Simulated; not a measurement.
**Geometry relaxation, with input and output: Hf$_{4}$HS$_{8}$ (part 1 of 3)**

Hf$_{4}$HS$_{8}$ (slab, 13 atoms in the cell), computed with DFT PBE+D3(BJ), scalar-relativistic, plane waves, PAW, PAW set soft_1.

The run did not end well. The input holds or restrains some coordinates. Forces given for the steps count only the free coordinates.

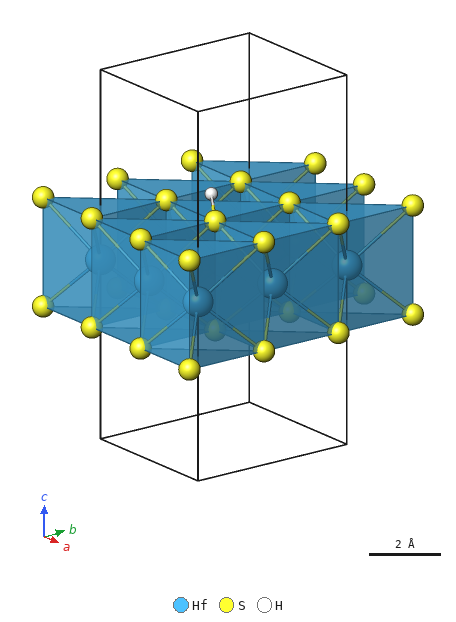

**Figure 1.** The starting structure (polyhedral view of the cell of the calculation, with the vacuum cut short, seen slightly off an axis; polyhedra are completed across the faces of the cell). An atom can appear more than once, as a periodic image.

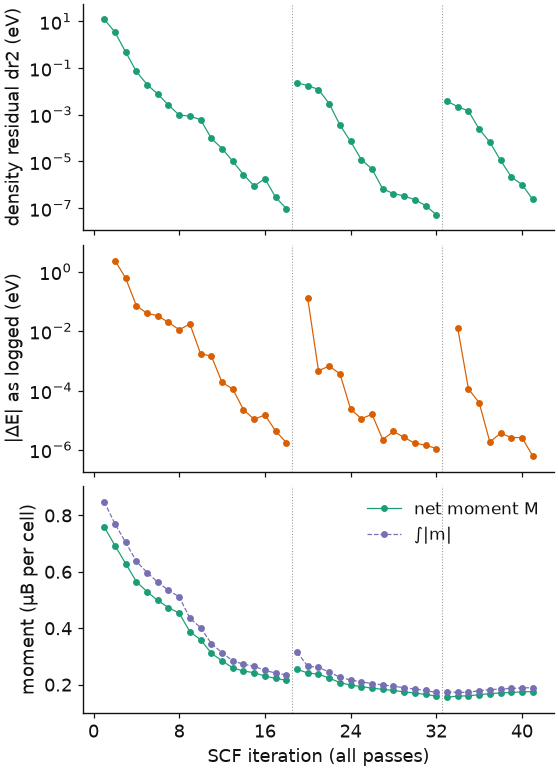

**Figure 2.** Convergence of the self-consistent field: density residual dr2, size of the energy change and magnetic moment against the SCF iteration. Dotted lines part the SCF passes that the log prints in full. The net moment goes from 0.8 to 0.2 μB per cell.

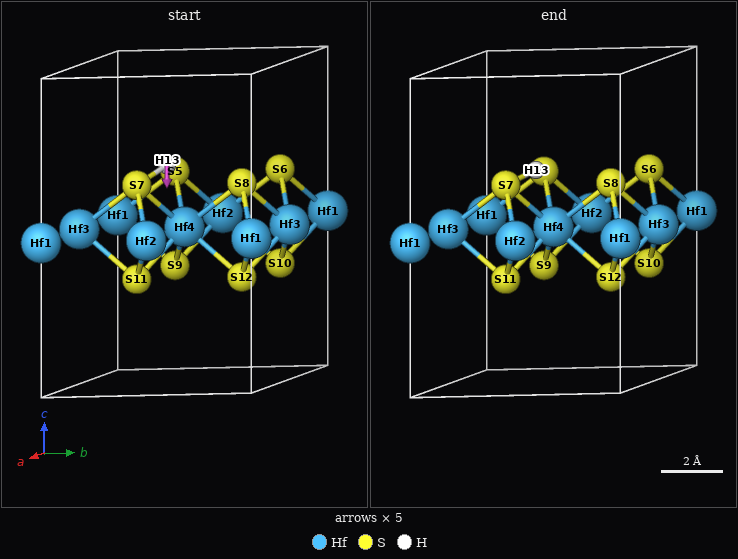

**Figure 3.** Before (left) and after (right) the restrained relaxation, at one scale (ball-and-stick view of the cell of the calculation, with the vacuum cut short, seen slightly off an axis). The pink arrows give the displacements, magnified 5 times. The run was cut off at its time limit before the relaxation converged, so the last structure is only a point on the way. The largest move is that of H13, 0.16 Å. Hf and S stay in place. The cell doesn't change. Among the contacts that change: S7–H13 1.626 → 1.585 Å. Among the angles that change: Hf4–S7–H13 56.4° → 51.0°, Hf2–S7–H13 132.8° → 129.5°, Hf3–S7–H13 115.6° → 112.5°. Over 1 geometry step the energy falls by 1.5 meV per atom. Largest force component: 0.48 eV/Å at the start, 0.29 eV/Å at the end. (Atoms are counted from 1 in the order of the input.)

The input and output of the run follow.

### Input file
```yaml
crystal:
  lattice:
    - [7.0257866973, 0.0, 0.0]
    - [-3.5128933486, 6.0845097614, 0.0]
    - [0.0, 0.0, 18.6400029538]
  atoms:
    - { symbol: Hf, position: [0.0, 0.0, 0.2988197744] }
    - { symbol: Hf, position: [0.0, 0.5, 0.2988197744] }
    - { symbol: Hf, position: [0.5, 0.0, 0.2988197744] }
    - { symbol: Hf, position: [0.5, 0.5, 0.2988197744] }
    - { symbol: S, position: [0.1666666667, 0.3333333333, 0.3830473081] }
    - { symbol: S, position: [0.1666666667, 0.8333333333, 0.3830473081] }
    - { symbol: S, position: [0.6666666667, 0.3333333333, 0.3830473081] }
    - { symbol: S, position: [0.6666666667, 0.8333333333, 0.3830473081] }
    - { symbol: S, position: [0.1666666667, 0.3333333333, 0.2145922407] }
    - { symbol: S, position: [0.1666666667, 0.8333333333, 0.2145922407] }
    - { symbol: S, position: [0.6666666667, 0.3333333333, 0.2145922407] }
    - { symbol: S, position: [0.6666666667, 0.8333333333, 0.2145922407] }
    - { symbol: H, position: [0.5, 0.4166666667, 0.4095736997], spin: 1.0 }
basis:
  ecutwfc: 420
kpoints:
  mp_grid: { grid: [6, 6, 1] }
hamiltonian:
  xc: pbe
  pseudopotentials: { kind: paw, paw: { folder: soft_1 } }
  dispersion: d3bj
scf:
  occupations: { method: gaussian, width: 0.05 }
output:
  forces: true
  eigenvalues: true
  populations: true
magnetization:
  spin_polarized: true
relax:
  adjacent_minimum: "off"
  f_tol: 0.025
  max_steps: 16
  constraints:
    - { sites: [0, 1, 2, 3, 4, 5, 6, 7, 8, 9, 10, 11] }
    - { sites: [12], fix: xy }
efield:
  axis: 3
  dipole_correction: true
  ramp_width: 0.04
```

Launched with:
```bash
dft run input.yaml --threads 2 --pin off --max-ram 6144MiB --backend cpu --events-out ev --progress --plain --runs-dir out
```

### Log
```
Engine: dft, x86_64-unknown-linux-gnu
Pseudopotentials: kind: paw
Pseudopotential: Hf, paw, valence charge 26, recommended cutoff 420 eV (normal), [file]
Pseudopotential: S, paw, valence charge 6, recommended cutoff 420 eV (normal), [file]
Pseudopotential: H, paw, valence charge 1, recommended cutoff 420 eV (normal), [file]
Functional definition: PBE
  parameter kappa = 0.804
  parameter beta = 0.06672455060314922
  exchange = pbe_x(kappa = kappa, mu = beta*pi^2/3)
  correlation = pbe_c(beta = beta)
Crystal: 13 atoms, lattice volume = 796.832 Å³
Basis set: ecut = 420 eV, 15537 PW (Γ), exchange–correlation on 96×96×250 points (8 copies of the dense FFT grid, shifted against one another)
Bands: 93, of which v1, the nominal top of the filled ones, is band 77 counted from 1 (76 counted from 0)
Symmetry: 1 space group operations
k-points: 20 of 36 (time reversal used)
Non-local potential: Hf, projectors of the file, l = 0: 3, l = 1: 2, l = 2: 2, l = 3: 3
Non-local potential: S, projectors of the file, l = 0: 2, l = 1: 2, l = 2: 1
Non-local potential: H, projectors of the file, l = 0: 2, l = 1: 1
PAW form: soft (Blöchl's): semilocal exchange-correlation on the pseudo side does not see the compensation charge
PAW one-centre angular grid: Hf, 590 points (default); XC on 64 Gauss nodes
PAW one-centre angular grid: S, 110 points (default); XC on 64 Gauss nodes
PAW one-centre angular grid: H, 110 points (default); XC on 64 Gauss nodes
Initial density: superposition of atomic densities (neutral atoms: chi_scale 0, normalization atom)
Starting moments: Σ|m| = 1 μB on 1 of 13 sites
Initial wavefunctions: pseudopotential atomic-orbital guess
Functional: x = pbe(κ = 0.804, μ = 0.2195149727645171), c = pbe(β = 0.06672455060314922)
SCF iter   1: F=—  HF=-70142.166056 eV  |F-HF|=—  |Δ(HF+E_count)|=         —  Δρ=1.59e-2 (↑1.54e-2 ↓1.59e-2)  dr2=1.21e1  dr2_m=1.66e-1  M=0.759 μB ∫|m|=0.848 μB  β_m=0.30  ethr=3.10e-3  p=0.000 e·Å  D=9.91e-6 V/Å  ΔV_dip=-0.00 eV  dr2_dipole=7.88e-2  V_vac-E_F(+/−)=6.40/6.40 eV  ⟨swp⟩=7.8  Hψ=16619  notcnv=0  defer=87
efield: sawtooth ramp at fractional position 0.7921 (placed from the atoms, in the widest stretch of the axis that holds none; the zero of the levels goes with the place), width 0.0400; the density the first Hamiltonian is built on has a dipole p = 0.000 e·Å; the dipole correction subtracts the counter field D = 9.91e-6 V/Å, which shifts the + side's vacuum level by -0.00 eV against the − side's; the planar-averaged density in the ramp window peaks in size at 3.8e-6 e/Å³
preconditioner: auto → LDOS  [metal: Δε(μ)=0.007 eV  Ē_g=11.502 eV  σ=0.050 eV  W_gap=0.08  n_scr=126 (ndim 8)  ℏωp=14.5 eV  f_vac=0.645  D(μ)=4.27/eV (n_scr^D=4)]
spin=Collinear: LDOS preconditioning applied to the charge; magnetization (m = ρ↑ − ρ↓) channel mixes plain (no charge-response kernel on spin).
SCF iter   2: F=—  HF=-70139.760224 eV  |F-HF|=—  |Δ(HF+E_count)|=    2.41e0  Δρ=9.90e-3 (↑9.36e-3 ↓9.90e-3)  dr2=3.44e0  dr2_m=1.16e-1  M=0.693 μB ∫|m|=0.770 μB  β_m=0.30  ethr=3.10e-3  p=0.069 e·Å  D=1.58e-2 V/Å  ΔV_dip=-0.29 eV  dr2_dipole=3.38e-3  V_vac-E_F(+/−)=5.94/6.24 eV  ⟨swp⟩=3.0  Hψ=6262  notcnv=0  defer=480  κ⁻¹=1.0e0(r=1)
SCF iter   3: F=—  HF=-70139.142601 eV  |F-HF|=—  |Δ(HF+E_count)|=   6.18e-1  Δρ=5.75e-3 (↑5.21e-3 ↓5.75e-3)  dr2=4.80e-1  dr2_m=7.72e-2  M=0.629 μB ∫|m|=0.704 μB  β_m=0.30  ethr=2.25e-3  p=0.105 e·Å  D=2.39e-2 V/Å  ΔV_dip=-0.45 eV  dr2_dipole=5.30e-3  V_vac-E_F(+/−)=5.59/6.04 eV  ⟨swp⟩=2.9  Hψ=5885  notcnv=0  defer=480  κ⁻¹=1.2e-2(r=2)
SCF iter   4: F=—  HF=-70139.215352 eV  |F-HF|=—  |Δ(HF+E_count)|=   7.28e-2  Δρ=3.17e-3 (↑2.60e-3 ↓3.17e-3)  dr2=7.11e-2  dr2_m=4.94e-2  M=0.565 μB ∫|m|=0.637 μB  β_m=0.30  ethr=3.13e-4  p=0.077 e·Å  D=1.75e-2 V/Å  ΔV_dip=-0.33 eV  dr2_dipole=3.73e-3  V_vac-E_F(+/−)=5.65/5.97 eV  ⟨swp⟩=4.2  Hψ=6978  notcnv=0  defer=460  κ⁻¹=8.9e-4(r=3)
SCF iter   5: F=—  HF=-70139.255565 eV  |F-HF|=—  |Δ(HF+E_count)|=   4.02e-2  Δρ=2.52e-3 (↑1.98e-3 ↓2.52e-3)  dr2=1.96e-2  dr2_m=3.17e-2  M=0.529 μB ∫|m|=0.597 μB  β_m=0.30  ethr=4.65e-5  p=0.096 e·Å  D=2.19e-2 V/Å  ΔV_dip=-0.41 eV  dr2_dipole=4.72e-5  V_vac-E_F(+/−)=5.62/6.02 eV  ⟨swp⟩=2.8  Hψ=6332  notcnv=0  defer=460  κ⁻¹=8.8e-4(r=4)
SCF iter   6: F=—  HF=-70139.288899 eV  |F-HF|=—  |Δ(HF+E_count)|=   3.33e-2  Δρ=1.97e-3 (↑1.49e-3 ↓1.97e-3)  dr2=7.62e-3  dr2_m=2.04e-2  M=0.498 μB ∫|m|=0.563 μB  β_m=0.30  ethr=1.28e-5  p=0.099 e·Å  D=2.26e-2 V/Å  ΔV_dip=-0.42 eV  dr2_dipole=1.80e-4  V_vac-E_F(+/−)=5.64/6.06 eV  ⟨swp⟩=2.5  Hψ=6004  notcnv=0  defer=460  κ⁻¹=1.2e-4(r=5)
SCF iter   7: F=—  HF=-70139.308740 eV  |F-HF|=—  |Δ(HF+E_count)|=   1.98e-2  Δρ=1.54e-3 (↑1.19e-3 ↓1.54e-3)  dr2=2.61e-3  dr2_m=1.33e-2  M=0.473 μB ∫|m|=0.534 μB  β_m=0.30  ethr=4.98e-6  p=0.098 e·Å  D=2.22e-2 V/Å  ΔV_dip=-0.41 eV  dr2_dipole=1.40e-4  V_vac-E_F(+/−)=5.64/6.06 eV  ⟨swp⟩=2.3  Hψ=6245  notcnv=0  defer=460  κ⁻¹=2.2e-5(r=6)
SCF iter   8: F=—  HF=-70139.320041 eV  |F-HF|=—  |Δ(HF+E_count)|=   1.13e-2  Δρ=1.22e-3 (↑9.75e-4 ↓1.22e-3)  dr2=9.65e-4  dr2_m=8.70e-3  M=0.453 μB ∫|m|=0.511 μB  β_m=1.20  ethr=1.71e-6  p=0.095 e·Å  D=2.15e-2 V/Å  ΔV_dip=-0.40 eV  dr2_dipole=5.35e-7  V_vac-E_F(+/−)=5.66/6.06 eV  ⟨swp⟩=3.1  Hψ=6807  notcnv=0  defer=458
Mixer restart at iter 8: flushing history
spin-set hold released at iteration 8 (site moments contracting): the magnetisation degrees of freedom join the quasi-Newton model from the next iteration; the mixer history was flushed
SCF iter   9: F=—  HF=-70139.337498 eV  |F-HF|=—  |Δ(HF+E_count)|=   1.75e-2  Δρ=4.03e-4 (↑1.82e-4 ↓4.03e-4)  dr2=8.77e-4  dr2_m=5.49e-4  M=0.387 μB ∫|m|=0.435 μB  β_m=0.34  ethr=6.31e-7  p=0.096 e·Å  D=2.18e-2 V/Å  ΔV_dip=-0.41 eV  dr2_dipole=5.86e-6  V_vac-E_F(+/−)=5.66/6.07 eV  ⟨swp⟩=4.2  Hψ=9198  notcnv=0  defer=458
density mixer auto → msr1: a metal under ldos (density of states about μ 0.49 of a free-electron gas's, 126 screened modes)
SCF iter  10: F=—  HF=-70139.339231 eV  |F-HF|=—  |Δ(HF+E_count)|=   1.73e-3  Δρ=2.09e-4 (↑1.61e-4 ↓2.09e-4)  dr2=6.11e-4  dr2_m=1.46e-4  M=0.359 μB ∫|m|=0.402 μB  β_m=0.67  ethr=5.73e-7  p=0.096 e·Å  D=2.19e-2 V/Å  ΔV_dip=-0.41 eV  dr2_dipole=1.22e-5  V_vac-E_F(+/−)=5.66/6.07 eV  ⟨swp⟩=3.0  Hψ=6409  notcnv=0  defer=459
SCF iter  11: F=—  HF=-70139.340692 eV  |F-HF|=—  |Δ(HF+E_count)|=   1.46e-3  Δρ=8.48e-5 (↑7.63e-5 ↓8.48e-5)  dr2=9.72e-5  dr2_m=2.83e-5  M=0.311 μB ∫|m|=0.345 μB  β_m=0.78  ethr=3.99e-7  p=0.096 e·Å  D=2.18e-2 V/Å  ΔV_dip=-0.41 eV  dr2_dipole=2.53e-9  V_vac-E_F(+/−)=5.66/6.07 eV  ⟨swp⟩=3.0  Hψ=6857  notcnv=0  defer=459
SCF iter  12: F=—  HF=-70139.340881 eV  |F-HF|=—  |Δ(HF+E_count)|=   1.89e-4  Δρ=4.79e-5 (↑4.60e-5 ↓4.79e-5)  dr2=3.57e-5  dr2_m=1.26e-5  M=0.284 μB ∫|m|=0.313 μB  β_m=0.87  ethr=6.35e-8  p=0.097 e·Å  D=2.19e-2 V/Å  ΔV_dip=-0.41 eV  dr2_dipole=5.99e-6  V_vac-E_F(+/−)=5.66/6.07 eV  ⟨swp⟩=3.0  Hψ=7633  notcnv=0  defer=459
SCF iter  13: F=—  HF=-70139.340994 eV  |F-HF|=—  |Δ(HF+E_count)|=   1.13e-4  Δρ=2.87e-5 (↑2.87e-5 ↓2.42e-5)  dr2=1.02e-5  dr2_m=4.15e-6  M=0.259 μB ∫|m|=0.284 μB  β_m=0.83  ethr=1.02e-8  p=0.096 e·Å  D=2.17e-2 V/Å  ΔV_dip=-0.40 eV  dr2_dipole=1.18e-6  V_vac-E_F(+/−)=5.66/6.06 eV  ⟨swp⟩=17.1  Hψ=23160  notcnv=0
SCF iter  14: F=—  HF=-70139.341017 eV  |F-HF|=—  |Δ(HF+E_count)|=   2.28e-5  Δρ=1.92e-5 (↑1.92e-5 ↓1.75e-5)  dr2=2.75e-6  dr2_m=2.01e-6  M=0.248 μB ∫|m|=0.272 μB  β_m=0.92  ethr=6.65e-9  p=0.096 e·Å  D=2.18e-2 V/Å  ΔV_dip=-0.41 eV  dr2_dipole=3.79e-9  V_vac-E_F(+/−)=5.66/6.07 eV  ⟨swp⟩=7.7  Hψ=16326  notcnv=0
SCF iter  15: F=—  HF=-70139.341027 eV  |F-HF|=—  |Δ(HF+E_count)|=   1.08e-5  Δρ=1.50e-5 (↑1.50e-5 ↓1.30e-5)  dr2=8.89e-7  dr2_m=1.25e-6  M=0.242 μB ∫|m|=0.265 μB  β_m=0.96  ethr=1.80e-9  p=0.096 e·Å  D=2.18e-2 V/Å  ΔV_dip=-0.41 eV  dr2_dipole=1.92e-8  V_vac-E_F(+/−)=5.66/6.07 eV  ⟨swp⟩=6.2  Hψ=14950  notcnv=0
SCF iter  16: F=—  HF=-70139.341043 eV  |F-HF|=—  |Δ(HF+E_count)|=   1.52e-5  Δρ=9.80e-6 (↑9.80e-6 ↓8.31e-6)  dr2=1.85e-6  dr2_m=3.64e-7  M=0.230 μB ∫|m|=0.250 μB  β_m=0.80  ethr=5.81e-10  p=0.096 e·Å  D=2.17e-2 V/Å  ΔV_dip=-0.41 eV  dr2_dipole=2.16e-7  V_vac-E_F(+/−)=5.66/6.07 eV  ⟨swp⟩=7.5  Hψ=16062  notcnv=0
SCF iter  17: F=—  HF=-70139.341047 eV  |F-HF|=—  |Δ(HF+E_count)|=   4.32e-6  Δρ=4.82e-6 (↑4.82e-6 ↓4.30e-6)  dr2=2.92e-7  dr2_m=1.07e-7  M=0.222 μB ∫|m|=0.241 μB  β_m=0.78  ethr=5.81e-10  p=0.096 e·Å  D=2.18e-2 V/Å  ΔV_dip=-0.41 eV  dr2_dipole=1.92e-9  V_vac-E_F(+/−)=5.66/6.07 eV  ⟨swp⟩=6.4  Hψ=14993  notcnv=0
SCF iter  18: F=-70139.341049 eV  HF=-70139.341049 eV  |F-HF|=7.76e-8  |Δ(HF+E_count)|=   1.78e-6  Δρ=1.98e-6 (↑1.98e-6 ↓1.76e-6)  dr2=9.70e-8  dr2_m=1.41e-8  M=0.215 μB ∫|m|=0.234 μB  ethr=1.91e-10  p=0.096 e·Å  D=2.18e-2 V/Å  ΔV_dip=-0.41 eV  dr2_dipole=7.64e-9  V_vac-E_F(+/−)=5.66/6.07 eV  ⟨swp⟩=6.0  Hψ=14258  notcnv=0
SCF 1 converged in 18 iterations: F = -70139.341049 eV  dr2 = 9.70e-8
  greatest PAW one-centre occupation: 0.999 electrons in one spin orbital (limit 2), on the Hf atom at site 0 (counted from 0), in its partial waves of l = 0
relax step   1: F+E_penalty+E_count = -70139.34104883 eV  Δ(F+E_penalty+E_count) = +0.000e0 eV  max|allowed force component| = 4.844e-1 eV/Å  Δτ_max = 0.0000 Å  (18 SCF iters, dr2 threshold 1.56e-5 eV, accepted)
Initial density: handed on by an earlier stage of this run
Starting moments: Σ|m| = 1 μB on 1 of 13 sites; this step starts from the density that it was given
Initial wavefunctions: those handed on with the density
iter 1 solved again at ethr=1.47e-5 eV; its pass at ethr=3.10e-3 eV (dr2=2.25e-2 eV) is discarded
```

Time and hardware: the PBE+D3(BJ) relaxation behind this (13 atoms in its input) was stopped at its time limit after 5.4 min of wall time on 2 threads of Intel Xeon 6975P-C (Granite Rapids), with a peak memory of 2.5 GiB. The host was shared, so the time is rough. The program was a development build.
